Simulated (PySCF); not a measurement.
**Frequency calculation of SiH3F3**

System: SiH3F3.
Method: RKS PBE0-D4/def2-SVP, density fitting (PySCF 2.14.0).

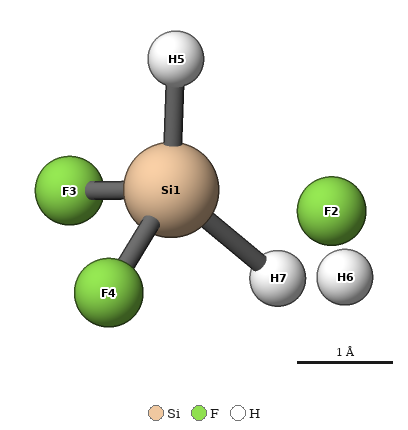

Fig. 1: The structure as given in the input (ball-and-stick view, seen at an oblique angle; atoms are numbered from 1 in the order of the input).

### Input
```python
import json, numpy as np
from pyscf import gto, scf, dft, mp, cc
EV, BOHR = 27.211386245988, 0.529177210903
mol = gto.M(atom="""
Si -0.199800 0.355700 -0.285200
F 1.454000 -0.251700 0.741500
F -1.583000 0.387700 -1.110100
F -0.680900 1.015600 1.069100
H 0.703900 1.029300 -1.160800
H 0.621000 -1.266800 0.652800
H -0.315300 -1.269800 0.092600
""", basis="def2-svp", charge=0, spin=0, max_memory=8670, verbose=0)
def mean_field(mol, dm=None):
    mf = dft.RKS(mol, xc="pbe0").density_fit()
    mf.conv_tol = 1e-9; mf.grids.level = 4
    mf.kernel(dm0=dm)
    if not mf.converged: mf = mf.newton().run(mf.mo_coeff, mf.mo_occ)
    assert mf.converged
    return mf
def d4(mol):
    from pyscf.dispersion.dftd4 import DFTD4Dispersion
    real = gto.M(atom=[(mol.atom_pure_symbol(i), mol.atom_coord(i)) for i in range(7)], unit='B', charge=mol.charge, spin=None, basis='def2-svp', verbose=0)
    r = DFTD4Dispersion(real, xc="pbe0", atm=True).get_dispersion(grad=True); return r["energy"], r["gradient"]
def energy_and_gradient(mol, dm=None):
    mf = mean_field(mol, dm); e, g = d4(mol)
    return mf, (mf.e_tot + e) * EV, (mf.nuc_grad_method().kernel()[:7] + g) * EV / BOHR
out = {}
from pyscf.hessian import thermo
mf = mean_field(mol); n = mol.natm; h = mf.Hessian().kernel(); x0 = mol.atom_coords()
for i in range(n):
    for a in range(3):
        g = []
        for s in (1, -1):
            x = x0.copy(); x[i, a] += s * 0.005; g.append(d4(mol.set_geom_(x, unit='B', inplace=False))[1])
        h[i, :, a, :] += (g[0] - g[1]) / 0.01
for i in range(n): h[i, i] -= h[i].sum(0)  # translational sum rule: the analytic Hessian lacks the grid's response
w = thermo.harmonic_analysis(mol, h, imaginary_freq=False)['freq_wavenumber']; r = w[w > 0] * 1.239842e-4; T = [298.15, 498.15, 698.15, 898.15]
print("Vibrations: " + " ".join(f"{a:.2f}" for a in w) + f" cm⁻¹, zero-point energy {r.sum() / 2:.6f} eV")
A = [r.sum() / 2 + 8.617333e-5 * t * np.log(1 - np.exp(-r / 8.617333e-5 / t)).sum() for t in T]
out.update(energy=(mf.e_tot + d4(mol)[0]) * EV, converged=True, hessian=(h.transpose(0, 2, 1, 3).reshape(3 * n, -1) * EV / BOHR**2).round(5).tolist(), temperatures=T, free_energy=A)
out['s2'] = mf.spin_square()[0]; out['nelec'] = mol.nelec
print(f"Total energy {out['energy']:.6f} eV, <S^2> {out['s2']:.4f}")
json.dump(out, open("out.json", "w"), default=float)
```

Command:
```bash
OMP_NUM_THREADS=4 python run.py
```

### Log
```
Vibrations: -1426.10 196.75 318.44 356.30 432.91 619.26 679.00 906.33 919.57 1014.07 1103.00 1239.84 1644.63 1739.74 2583.20 cm⁻¹, zero-point energy 0.852580 eV
Total energy -16058.306402 eV, <S^2> 0.0000
```

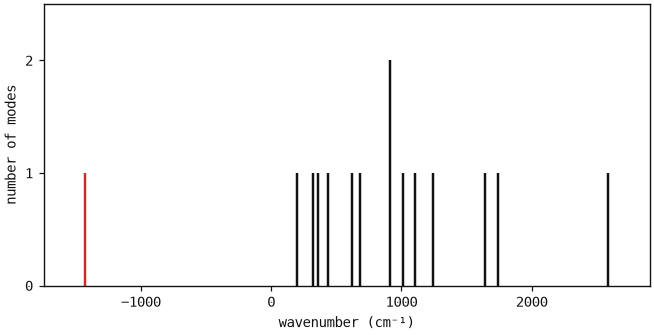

Fig. 2: Harmonic vibrational wavenumbers from the force constants; neighbouring modes closer than 18 cm⁻¹ are counted in one stick, and imaginary ones are drawn at negative wavenumbers. 15 modes from 1426i to 2583 cm⁻¹, 1 imaginary beyond 8i (1426i cm⁻¹): a first-order saddle point, if the geometry is stationary.

### Results in brief

```tsv
quantity	value
outcome	converged
total energy	−16058.3064 eV
hardware	4 threads of Arm Neoverse N1, 23 GiB of memory available, shared host
wall time	58 s (CPU time 3.3 min)
peak memory	1.1 GiB
```
